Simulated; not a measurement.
# Run report: C₂H₅SSi (charge +1), geometry relaxation (part 1 of 2)

System: C₂H₅SSi, charge +1.
Method: RHF/STO-3G.

It belongs to a series of runs on one base structure; here: end point B relaxed. Figures and captions count atoms from 1; the log counts them from 0 in places.

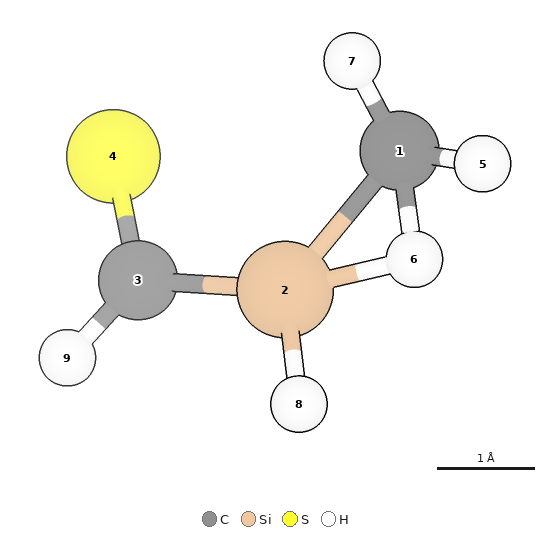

The starting structure (ball-and-stick view, seen at a tilt; atoms are numbered from 1 in the order of the input). Bond lengths as drawn: C–H 1.09 to 1.24 Å, C–S 1.63 Å, C–Si 1.87 to 1.88 Å and H–Si 1.44 to 1.45 Å.

Input
```yaml
crystal:
  periodic: [false, false, false]
  atoms:
    - { symbol: C, position_ang: [0.02911, 0.1345, -1.42972] }
    - { symbol: Si, position_ang: [-0.20208, -0.76741, 0.19132] }
    - { symbol: C, position_ang: [0.06779, 0.2267, 1.76573] }
    - { symbol: S, position_ang: [0.47772, 1.80391, 1.70025] }
    - { symbol: H, position_ang: [-0.1513, -0.50824, -2.29444] }
    - { symbol: H, position_ang: [-0.49145, -0.9665, -1.20518] }
    - { symbol: H, position_ang: [1.04399, 0.52993, -1.52013] }
    - { symbol: H, position_ang: [-0.56931, -2.16582, 0.35118] }
    - { symbol: H, position_ang: [-0.04607, -0.24118, 2.74226] }
total_charge: 1
basis:
  gaussian: { orbitals: STO-3G }
hamiltonian:
  xc: hf
relax:
  f_tol: 0.02
  max_steps: 50
```

Machine: 1 thread of AMD EPYC (Zen 5), 16 GiB of memory available, shared host.

Command:
```bash
dft run input.yaml --threads 1 --pin off --max-ram 2048MiB --backend cpu --events-out ev --progress --plain --runs-dir out
```

The program's output
```
The last accepted step is kept in [file] (removed where the run ends without a failure and the disk answers)
Engine: dft, x86_64-unknown-linux-gnu
Functional definition: HF
  exchange = exact_x
  correlation = 0
441 factors; integrals over basis functions are off by at most 1.2e-5 eV
mean field evaluation 1: about -20565.8830 eV, gradient 3.1e1 eV
mean field evaluation 2: about -20565.9387 eV, gradient 3.1e1 eV
mean field evaluation 4: about -20570.0459 eV, gradient 2.7e0 eV
mean field evaluation 8: about -20570.1256 eV, gradient 3.0e-1 eV
mean field evaluation 16: about -20566.7488 eV, gradient 5.4e0 eV
mean field evaluation 32: about -20565.9929 eV, gradient 3.6e0 eV
mean field -20570.12647194 eV, -755.9382049113 hartree, gradient 1.5e-5 eV, S^2 0.000000; 0 other end points of the search recorded, 0 dependent functions left out
the calculation of the forces begins
reference -20570.12647194 eV, -755.9382049113 hartree; 23, 23 occupied and 10, 10 virtual orbitals, 441 factors
relax step   1: F+E_penalty+E_count = -20570.12647194 eV  Δ(F+E_penalty+E_count) = +0.000e0 eV  max|allowed force component| = 5.727e0 eV/Å  Δτ_max = 0.0000 Å  (71 SCF iters, accepted)
these checks for a lower state are left out or cut short: starts, cluster_reference, orbital_swaps, neighbouring_geometries, increment
441 factors; integrals over basis functions are off by at most 1.8e-5 eV
mean field -20572.19207293 eV, -756.0141143476 hartree, gradient 1.0e-5 eV, S^2 0.000000; 0 other end points of the search recorded, 0 dependent functions left out
[... from here on the field's lines of each further geometry are left out, up to the last ...]
relax step   2: F+E_penalty+E_count = -20572.19207293 eV  Δ(F+E_penalty+E_count) = -2.066e0 eV  max|allowed force component| = 4.182e0 eV/Å  Δτ_max = 0.1948 Å  (37 SCF iters, accepted)
relax step   3: F+E_penalty+E_count = -20573.66595516 eV  Δ(F+E_penalty+E_count) = -1.474e0 eV  max|allowed force component| = 4.962e0 eV/Å  Δτ_max = 0.1954 Å  (37 SCF iters, accepted)
relax step   4: F+E_penalty+E_count = -20574.98242709 eV  Δ(F+E_penalty+E_count) = -1.316e0 eV  max|allowed force component| = 6.576e0 eV/Å  Δτ_max = 0.1950 Å  (37 SCF iters, accepted)
relax step   5: F+E_penalty+E_count = -20576.52614509 eV  Δ(F+E_penalty+E_count) = -1.544e0 eV  max|allowed force component| = 5.899e0 eV/Å  Δτ_max = 0.1998 Å  (38 SCF iters, accepted)
relax step   6: F+E_penalty+E_count = -20577.77798413 eV  Δ(F+E_penalty+E_count) = -1.252e0 eV  max|allowed force component| = 3.476e0 eV/Å  Δτ_max = 0.2000 Å  (38 SCF iters, accepted)
relax step   7: F+E_penalty+E_count = -20578.50678365 eV  Δ(F+E_penalty+E_count) = -7.288e-1 eV  max|allowed force component| = 2.683e0 eV/Å  Δτ_max = 0.1949 Å  (35 SCF iters, accepted)
relax step   8: F+E_penalty+E_count = -20578.74283668 eV  Δ(F+E_penalty+E_count) = -2.361e-1 eV  max|allowed force component| = 1.728e0 eV/Å  Δτ_max = 0.1948 Å  (32 SCF iters, accepted)
relax step   9: F+E_penalty+E_count = -20578.88004496 eV  Δ(F+E_penalty+E_count) = -1.372e-1 eV  max|allowed force component| = 1.793e0 eV/Å  Δτ_max = 0.1534 Å  (33 SCF iters, accepted)
relax step  10: F+E_penalty+E_count = -20579.01067515 eV  Δ(F+E_penalty+E_count) = -1.306e-1 eV  max|allowed force component| = 6.620e-1 eV/Å  Δτ_max = 0.1297 Å  (36 SCF iters, accepted)
relax step  11: F+E_penalty+E_count = -20579.06281141 eV  Δ(F+E_penalty+E_count) = -5.214e-2 eV  max|allowed force component| = 3.746e-1 eV/Å  Δτ_max = 0.1715 Å  (34 SCF iters, accepted)
relax step  12: F+E_penalty+E_count = -20579.07841075 eV  Δ(F+E_penalty+E_count) = -1.560e-2 eV  max|allowed force component| = 1.890e-1 eV/Å  Δτ_max = 0.0444 Å  (29 SCF iters, accepted)
relax step  13: F+E_penalty+E_count = -20579.08034372 eV  Δ(F+E_penalty+E_count) = -1.933e-3 eV  max|allowed force component| = 3.720e-2 eV/Å  Δτ_max = 0.0354 Å  (29 SCF iters, accepted)
relax step  14: F+E_penalty+E_count = -20579.08064923 eV  Δ(F+E_penalty+E_count) = -3.055e-4 eV  max|allowed force component| = 1.040e-2 eV/Å  Δτ_max = 0.0210 Å  (28 SCF iters, accepted)
relax step  15: F+E_penalty+E_count = -20579.08073006 eV  Δ(F+E_penalty+E_count) = -8.083e-5 eV  max|allowed force component| = 2.165e-2 eV/Å  Δτ_max = 0.0245 Å  (29 SCF iters, accepted)
relax step  16: F+E_penalty+E_count = -20579.07910636 eV  Δ(F+E_penalty+E_count) = +1.624e-3 eV  max|allowed force component| = 1.262e-1 eV/Å  Δτ_max = 0.0516 Å  (28 SCF iters, rejected (line search))
the calculation of the forces begins
reference -20579.08079436 eV, -756.2672701909 hartree; 23, 23 occupied and 10, 10 virtual orbitals, 442 factors
relax step  17: F+E_penalty+E_count = -20579.08079436 eV  Δ(F+E_penalty+E_count) = -6.430e-5 eV  max|allowed force component| = 1.158e-2 eV/Å  Δτ_max = 0.0049 Å  (28 SCF iters, accepted)
442 factors; integrals over basis functions are off by at most 2.4e-5 eV
mean field evaluation 160: about -20579.0721 eV, gradient 1.1e0 eV
```

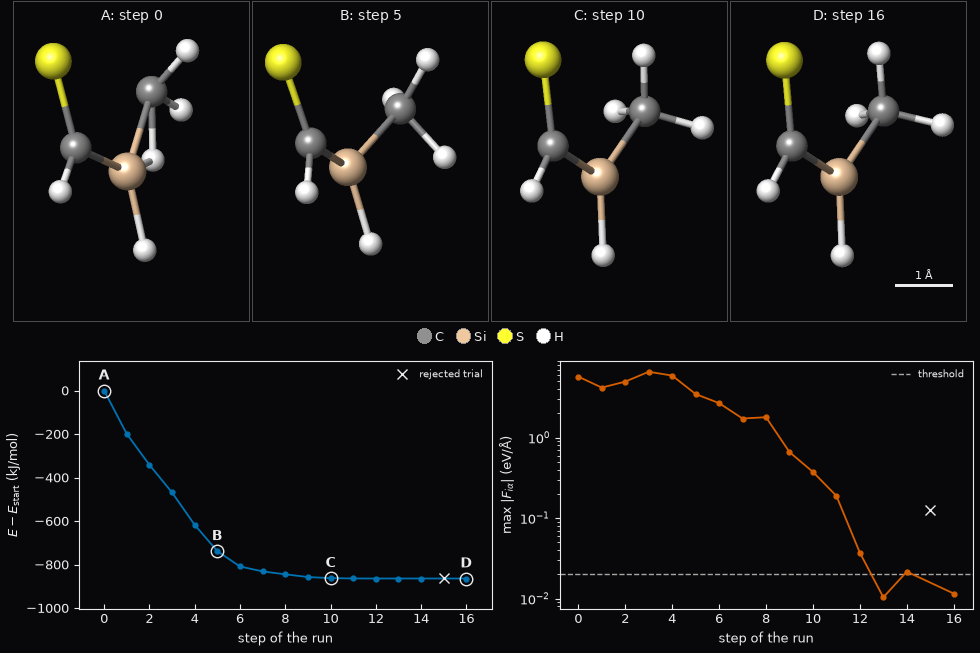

Frames of the relaxation (ball-and-stick view, seen at a tilt) above the curves, on which the letters mark them (the first geometry is step 0 here and step 1 in the log).

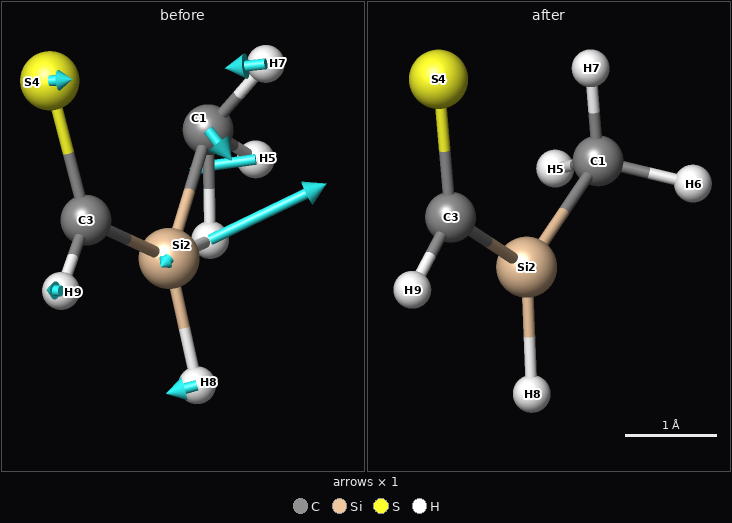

Before (left) and after (right) the relaxation, at one scale (ball-and-stick view, seen at a tilt). The teal arrows give the displacements, at true length. After 16 geometry steps the energy has fallen by 864.0 kJ/mol. Largest force component: 5.7 eV/Å at the start, 0.012 eV/Å at the end. The line search rejected the trial step at point 15 (counted from 0) and went back. H6 moves most after the best rigid fit: 1.44 Å. Largest moves by element: H 1.44 Å, C 0.43 Å, S 0.27 Å, Si 0.15 Å. Among the contacts that change: Si2–H6 1.440 → 2.435 Å, C1–H6 1.238 → 1.086 Å, Si2–C3 1.881 → 1.812 Å, C3–S4 1.631 → 1.596 Å. Bonds break: Si2–H6 (1.44 → 2.44 Å). Among the angles that change: Si2–C1–H6 50.3° → 109.9°, H5–C1–H6 63.3° → 107.5°, H6–C1–H7 136.6° → 109.2°. (Atoms are counted from 1 in the order of the input.)

```
mean field -20579.08079436 eV, -756.2672701909 hartree, gradient 6.7e-5 eV, S^2 0.000000; 1 other end points of the search recorded, 0 dependent functions left out
the calculation of the forces begins
reference -20579.08079436 eV, -756.2672701909 hartree; 23, 23 occupied and 10, 10 virtual orbitals, 442 factors
Total energy: -20579.08079436 eV, -756.2672701909 hartree
Atom 0 at     0.164782    -0.327293    -1.394929 Å, force    -0.009835     0.005863     0.002351 eV/Å
Atom 1 at    -0.322975    -0.769371     0.325376 Å, force     0.006185     0.002785    -0.006969 eV/Å
Atom 2 at     0.049339     0.294271     1.744235 Å, force    -0.003015    -0.002687    -0.006595 eV/Å
Atom 3 at     0.824701     1.685571     1.647415 Å, force    -0.000126    -0.002127    -0.002568 eV/Å
Atom 4 at    -0.723196    -0.238202    -2.014745 Å, force     0.011585    -0.000148     0.002102 eV/Å
Atom 5 at     0.780204    -1.115872    -1.818049 Å, force     0.000649     0.006205     0.000757 eV/Å
Atom 6 at     0.712350     0.606834    -1.426285 Å, force    -0.004062    -0.010758    -0.002978 eV/Å
Atom 7 at    -1.024445    -1.999909     0.541054 Å, force    -0.001538     0.000981     0.002509 eV/Å
Atom 8 at    -0.302360    -0.090137     2.697198 Å, force     0.000158    -0.000114     0.011390 eV/Å
Dipole moment:    -0.315236    -0.646229    -0.261420 e Å
```

Trajectory as extended XYZ (Å, eV, eV/Å), 17 frames, from step=1 to step=17
```
9
Properties=species:S:1:pos:R:3:forces:R:3 step=1 energy=-20570.12647
C     0.0291    0.1345   -1.4297   -3.1124  -0.5341   0.9562
Si   -0.2021   -0.7674    0.1913    0.5895   1.3279   5.7270
C     0.0678    0.2267    1.7657    1.2821   2.6335  -1.3464
S     0.4777    1.8039    1.7003   -0.6248  -2.0621   0.1280
H    -0.1513   -0.5082   -2.2944   -0.5554   1.4291  -2.7614
H    -0.4914   -0.9665   -1.2052    2.7561  -1.4398  -3.4116
H     1.0440    0.5299   -1.5201    0.5674  -1.2781   1.0539
H    -0.5693   -2.1658    0.3512   -0.6767   0.6466   0.1022
H    -0.0461   -0.2412    2.7423   -0.2258  -0.7230  -0.4478
9
Properties=species:S:1:pos:R:3:forces:R:3 step=2 energy=-20572.19207
C    -0.0288    0.1119   -1.4102   -1.6944  -2.1698   0.8994
Si   -0.1969   -0.7558    0.2526   -1.1931   1.9284   1.4337
C     0.1089    0.2569    1.7584    0.7821   0.9127  -0.1430
S     0.4733    1.8164    1.7093   -0.1895  -0.7274   0.0810
H    -0.2095   -0.3982   -2.4018   -1.2550   2.4869  -0.3141
H    -0.3340   -1.0696   -1.2554    4.1823  -1.4330  -2.2564
H     1.0184    0.4711   -1.4474   -0.0989  -1.3463   0.4766
H    -0.6192   -2.1334    0.3829   -0.5420   0.5356   0.2952
H    -0.0537   -0.2533    2.7130    0.0085  -0.1872  -0.4724
9
Properties=species:S:1:pos:R:3:forces:R:3 step=3 energy=-20573.66596
C    -0.0643    0.0917   -1.3896   -0.0161  -4.9619  -0.1038
Si   -0.2282   -0.7336    0.2979   -1.7041   1.8635  -1.0215
C     0.1221    0.2809    1.7577    0.3068  -0.5526   0.7421
S     0.4791    1.8209    1.7178    0.1269   0.4485   0.0733
H    -0.2867   -0.3056   -2.4653   -1.2612   2.7591   1.8325
H    -0.1646   -1.1570   -1.2989    3.8027   0.4130  -1.5858
H     1.0066    0.4195   -1.4179   -0.9299  -0.6841   0.1595
H    -0.6491   -2.1092    0.4015   -0.5062   0.4582   0.3747
H    -0.0565   -0.2617    2.6980    0.1809   0.2563  -0.4710
```

Cost: the run behind this (9 atoms in its input) took 4.9 s of wall time on one thread of AMD EPYC 9R45 (Zen 5). The machine was shared, and the program was a development build.
